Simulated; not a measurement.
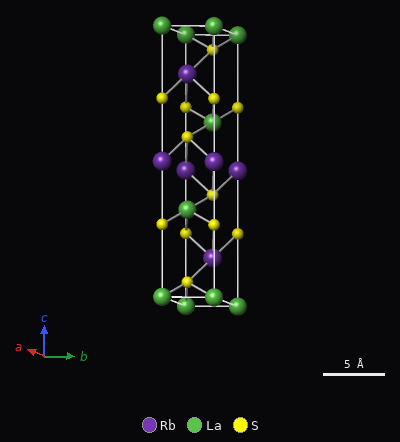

Fig. 1: The structure (ball-and-stick view of the cell 3 times as large as that of the calculation, set on its symmetry axes, seen at an oblique angle). Near neighbours in the crystal (not all of them lie inside the picture): Rb has 6 S at 3.41 Å; La has 6 S at 2.92 Å; S has 3 La at 2.92 Å and 3 Rb at 3.41 Å.

Single-point calculation, with input and output: RbLaS₂

System: RbLaS₂ (4 atoms in the cell).
Method: DFT HSE06, scalar-relativistic, plane waves, PAW (unnamed code).

The run did not end well.

### The input
```yaml
crystal:
  lattice:
    - [2.1640144207, 1.2493943083, 7.6828650732]
    - [-2.1640144207, 1.2493943083, 7.6828650732]
    - [0.0, -2.4987886166, 7.6828650732]
  atoms:
    - { symbol: Rb, position: [0.5, 0.5, 0.5] }
    - { symbol: La, position: [0.0, 0.0, 0.0] }
    - { symbol: S, position: [0.2675134785, 0.2675134785, 0.2675134785] }
    - { symbol: S, position: [0.7324865215, 0.7324865215, 0.7324865215] }
basis:
  ecutwfc: 420
  ecutrho_ratio: 4
kpoints:
  mp_grid: { grid: [6, 6, 6] }
hamiltonian:
  xc: hse06
scf:
  occupations: { method: gaussian, width: 0.05 }
output:
  forces: true
  stress: true
  eigenvalues: true
  populations: true
  hubbard: { sites: [{ species: La, l: f }] }
  write_density: true
  write_potential: true
  elf: true
  volumetric_format: npy
```

Launch command:
```bash
dft run input.yaml --threads 2 --pin off --max-ram 2662MiB --backend cpu --events-out ev --progress --plain --runs-dir out
```

### What the program printed
```
Warning: output.stress: scf.convergence.dr2_threshold = 1e-7 eV (the SCF's general default) is looser than the 4e-10 eV advised for a printed stress (1e-10 eV for each atom of the cell: 4). What an SCF threshold leaves in a stress goes as its square root, and in the free energy as the threshold itself, and one threshold admits the most on a small cell: of the crystals measured, under no hybrid functional and no lock of the moments, on runs that ended without the residual-converged pass, on stresses that held no estimate of that error, the worst erred by over 100 MPa in a component at 1e-7 eV an atom and by under 5 at 1e-10. Set scf.convergence.dr2_threshold to 4e-10 eV or tighter. The threshold is an SCF's pass mark: one that does not reach it within its budget of iterations ends unconverged, or closes short of it on a stop that the run arms, and scf.convergence.dr2_threshold's page says what that costs each kind of run
Warning: output.stress: scf.exx.energy_threshold = 1e-6 eV is looser than the 4e-8 eV advised for a stress under a hybrid functional (1e-8 eV for each atom of the cell: 4). Every SCF of the exchange loop can meet its threshold on dr2 while the loop round them stops early: no threshold on dr2 bounds what that leaves in the stress. Set scf.exx.energy_threshold to 4e-8 eV or tighter. The threshold is the loop's pass mark: a loop that does not reach it within its budget of cycles ends unconverged, and scf.exx.energy_threshold's page has the law
basis.fft_grid_basis auto: the FFT boxes are laid along the combinations [[1, -1, 0], [0, 1, 0], [0, -1, 1]] of the cell's own vectors, 4.328, 8.079 and 4.328 Å long. The dense box has 30×60×30 points. Along the cell's own vectors, as sized, it would have 60×60×60, 4.00 times as many. Of the 12 symmetry operations that the crystal satisfies within crystal.symmetry.tolerance (time reversal apart; of a slab, those that keep its plane) the dense box along the cell's own vectors carries 12, and the one as laid loses 8 of those. basis.fft_grid_basis: typed keeps the cell's own vectors: state it where this run's energies or levels are differenced outside the engine with another run's, or held beside a run that keeps those vectors. Those combinations have planes normal to reciprocal vector 3, as the cell's own vectors have. Each planar average written beside output.write_density, output.write_potential has a row for each plane of the box: 30. The volumetric files lie along those combinations, not along the cell's own vectors: a cube or XSF file states them, and fields.json those of NumPy files.
La: projections on atomic orbitals take those of the free atom [Kr 4d10] 4f0 5s2 5p6 5d1 6s2, of charge +0.00 (hamiltonian.pseudopotentials.projection_atoms); the dataset's partial waves leave at most 1.9e-5 of an orbital's norm unspanned inside its sphere
Engine: dft, aarch64-unknown-linux-gnu
Pseudopotentials: kind: paw
Pseudopotential: Rb, paw, valence charge 9, recommended cutoff 420 eV (normal), Rb.paw
Pseudopotential: La, paw, valence charge 11, recommended cutoff 420 eV (normal), La.paw
Pseudopotential: S, paw, valence charge 6, recommended cutoff 420 eV (normal), S.paw
Functional definition: HSE06
  parameter a = 0.25
  parameter omega = 0.11/bohr
  exchange = pbe_x - a*pbe_x_sr(omega) + a*exact_x_sr(omega)
  correlation = pbe_c
Crystal: 4 atoms, lattice volume = 124.633 Å³
Basis set: ecut = 420 eV, 2431 PW (Γ), FFT grids on a1−a2, a2, −a2+a3, exchange–correlation on 60×120×60 points (8 copies of the dense FFT grid, shifted against one another)
Bands: 20, of which v1, the nominal top of the filled ones, is band 16 counted from 1 (15 counted from 0)
Symmetry: 12 space group operations
Space group: R-3m (ITA 166), of the structure as read, at distance tolerance 5.0e-5 Å
k-points: 32 of 216
Non-local potential: Rb, projectors of the file, l = 0: 3, l = 1: 2, l = 2: 2
Non-local potential: La, projectors of the file, l = 0: 3, l = 1: 2, l = 2: 2, l = 3: 3
Non-local potential: S, projectors of the file, l = 0: 2, l = 1: 2, l = 2: 2
PAW form: soft (Blöchl's): semilocal exchange-correlation on the pseudo side does not see the compensation charge
PAW frozen core: Rb, regenerated for the run's functional, and the local potential with it (the file was generated under x = pbe(κ = 0.804, μ = 0.2195149727645171), c = pbe(β = 0.06672455060314922))
PAW frozen core: La, regenerated for the run's functional, and the local potential with it (the file was generated under x = pbe(κ = 0.804, μ = 0.2195149727645171), c = pbe(β = 0.06672455060314922))
PAW frozen core: S, regenerated for the run's functional, and the local potential with it (the file was generated under x = pbe(κ = 0.804, μ = 0.2195149727645171), c = pbe(β = 0.06672455060314922))
PAW one-centre angular grid: Rb, 110 points (default); XC on 64 Gauss nodes
PAW one-centre angular grid: La, 590 points (default); XC on 64 Gauss nodes
PAW one-centre angular grid: S, 110 points (default); XC on 64 Gauss nodes
Initial density: superposition of atomic densities (neutral atoms: chi_scale 0, normalization atom), corrected by the library's trained network
Initial wavefunctions: pseudopotential atomic-orbital guess
Functional: x = pbe(κ = 0.804, μ = 0.2195149727645171), c = pbe(β = 0.06672455060314922), warm-up for x = pbe(κ = 0.804, μ = 0.2195149727645171) + 0.25 (exact − pbe) at short range (hse, ω = 0.20786987370883472 Å⁻¹), c = pbe(β = 0.06672455060314922); HSE06 as pw.x's `hse` composes it (authors' and Libxc's form: `xc: wpbeh`)
SCF iter   1: F=—  HF=-11329.187891 eV  |F-HF|=—  |Δ(HF+E_count)|=         —  Δρ=9.16e-4  dr2=1.26e-3  ethr=1.77e-3  ⟨swp⟩=7.8  Hψ=3140  notcnv=0
preconditioner: auto → none  [insulator: Δε(μ)=2.657 eV  Ē_g=10.637 eV  σ=0.050 eV  W_gap=1.00  n_scr=28 (ndim 8)  ℏωp=17.6 eV  f_vac=0.036  D(μ)=0.00/eV (n_scr^D=0)]
SCF iter   2: F=—  HF=-11329.193737 eV  |F-HF|=—  |Δ(HF+E_count)|=   5.85e-3  Δρ=6.18e-4  dr2=9.46e-4  ethr=3.93e-6  ⟨swp⟩=11.6  Hψ=3144  notcnv=1  defer=26
SCF iter   3: F=-11329.193452 eV  HF=-11329.193518 eV  |F-HF|=6.66e-5  |Δ(HF+E_count)|=   2.19e-4  Δρ=2.90e-4  dr2=1.50e-4  ethr=2.96e-6  ⟨swp⟩=5.2  Hψ=1844  notcnv=0  defer=20
SCF 1 stopped early in 3 iterations: F = -11329.193452 eV  dr2 = 1.50e-4
  greatest PAW one-centre occupation: 0.973 electrons in one spin orbital (limit 2), on the Rb atom at site 0 (counted from 0), in its partial waves of l = 0
Initial density: handed on by an earlier stage of this run
Initial wavefunctions: those handed on with the density
Functional: x = pbe(κ = 0.804, μ = 0.2195149727645171) + 0.25 (exact − pbe) at short range (hse, ω = 0.20786987370883472 Å⁻¹), c = pbe(β = 0.06672455060314922); HSE06 as pw.x's `hse` composes it (authors' and Libxc's form: `xc: wpbeh`)
Exchange kernel: α = 0.2500, screened, ω = 0.2079 Å⁻¹, Wigner–Seitz truncation, v(0) = 1046.8883 eV·Å³, q-mesh 6×6×6, nearest image of the exchange supercell L = 25.97 Å, pair-density grid 25×54×25, without the augmentation charges, whose exchange is taken in its separable form (the finest that the files' search goes to), smooth part of the exact exchange by density-matrix convolution
Frozen-core exchange: fock
SCF iter   1: F=—  HF=-11337.707757 eV  |F-HF|=—  |Δ(HF+E_count)|=         —  Δρ=5.05e-3  dr2=8.00e-2  ethr=4.69e-6  ⟨swp⟩=17.3  Hψ=4419  notcnv=15
preconditioner: auto → none  [insulator: Δε(μ)=3.600 eV  Ē_g=13.320 eV  σ=0.050 eV  W_gap=1.00  n_scr=28 (ndim 8)  ℏωp=17.6 eV  f_vac=0.035  D(μ)=0.00/eV (n_scr^D=0)]
SCF iter   2: F=—  HF=-11337.680698 eV  |F-HF|=—  |Δ(HF+E_count)|=   2.71e-2  Δρ=2.17e-3  dr2=1.40e-2  ethr=4.69e-6  ⟨swp⟩=7.9  Hψ=3032  notcnv=0  defer=87
SCF iter   3: F=—  HF=-11337.692752 eV  |F-HF|=—  |Δ(HF+E_count)|=   1.21e-2  Δρ=1.22e-3  dr2=2.35e-3  ethr=4.69e-6  ⟨swp⟩=6.7  Hψ=2449  notcnv=0  defer=6
SCF iter   4: F=—  HF=-11337.691985 eV  |F-HF|=—  |Δ(HF+E_count)|=   7.67e-4  Δρ=5.28e-4  dr2=2.89e-4  ethr=4.69e-6  ⟨swp⟩=4.8  Hψ=1906  notcnv=0  defer=1
SCF iter   5: F=—  HF=-11337.691973 eV  |F-HF|=—  |Δ(HF+E_count)|=   1.20e-5  Δρ=9.39e-5  dr2=1.70e-4  ethr=6.76e-7  ⟨swp⟩=3.2  Hψ=1354  notcnv=0
SCF iter   6: F=—  HF=-11337.693148 eV  |F-HF|=—  |Δ(HF+E_count)|=   1.17e-3  Δρ=2.85e-4  dr2=3.75e-4  ethr=1.09e-7  ⟨swp⟩=6.1  Hψ=2581  notcnv=0  defer=10
iter 7 solved again at ethr=3.05e-9 eV; its pass at ethr=1.09e-7 eV (dr2=9.76e-7 eV) is discarded
SCF iter   7: F=-11337.693037 eV  HF=-11337.693037 eV  |F-HF|=8.15e-7  |Δ(HF+E_count)|=   1.10e-4  Δρ=2.26e-5  dr2=4.18e-6  ethr=3.05e-9  ⟨swp⟩=5.3  Hψ=3705  notcnv=0  defer=56
SCF 2 stopped early in 7 iterations: F = -11337.693037 eV  dr2 = 4.18e-6
  Residual-converged pass: ⟨swp⟩=3.9  Hψ=1783  notcnv=0  max |occ|·‖R‖ = 6.6e-6 eV (tolerance 6.7e-6 eV)  dr2=4.21e-6  dr2_onsite=7.04e-8  max |Δocc| = 0.0e0
  greatest PAW one-centre occupation: 0.977 electrons in one spin orbital (limit 2), on the La atom at site 1 (counted from 0), in its partial waves of l = 0
```

### What the run reported

| quantity | value |
| --- | --- |
| outcome | stopped at the time limit |
| space group (tolerance 0.01 Å) | R-3m (166) |
| hardware | 2 threads of Arm Neoverse V1, 24 GiB of memory available, shared host |
| wall time | 12 min (CPU time 24 min) |
| peak memory | 1.9 GiB |

### Diagnosis

The run was cut off by its time limit, so the output is incomplete. The program warns: the exchange loop's threshold is looser than advised for the stress; the SCF threshold is looser than advised for the printed stress.
